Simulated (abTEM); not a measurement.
# TlSe along [001]: contrast against defocus

TlSe (space group Pm3̄m, No. 221), a = 3.769 Å. Simulated picture (abTEM, multislice) for a parallel beam of 200 keV electrons through 19 Å of crystal, with a spherical aberration of 10 µm and a 35 mrad aperture. Underfocus counts as positive. On the right, the intensity at the marked columns in five pictures at separate settings of the focus.

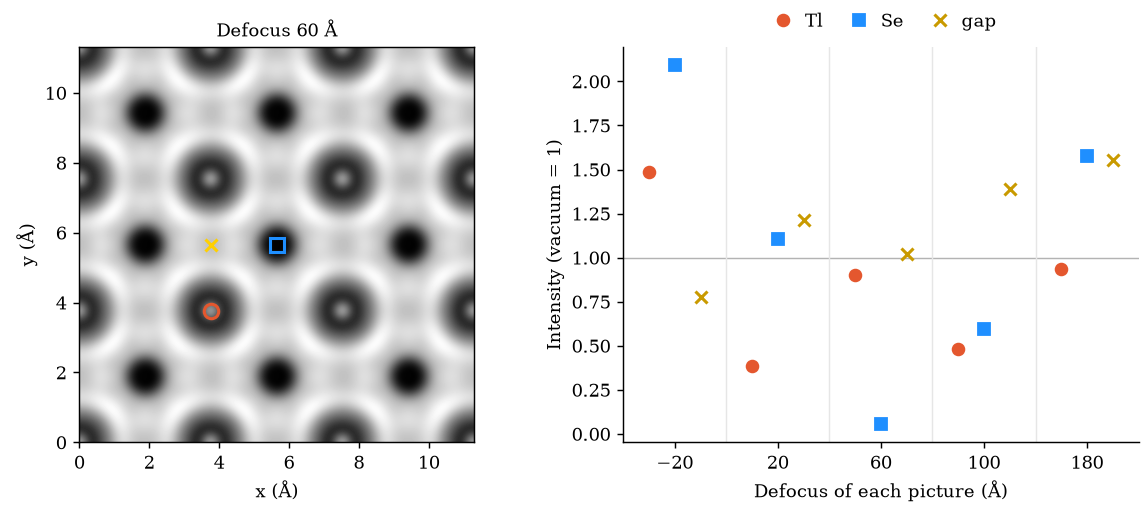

The Se column is dark at a defocus of 60 Å (0.05 of the vacuum level) and bright at −20 Å (2.09). So a spot's brightness alone doesn't tell whether an atom sits there. In the picture shown, the darkest of these places is the Se column (0.05) and the brightest the gap (1.02). Whether TlSe takes this structure at room conditions isn't tested here.

The run (abTEM, HRTEM image, TlSe) took 4.9 s on 1 thread of Arm Neoverse V1, shared host.
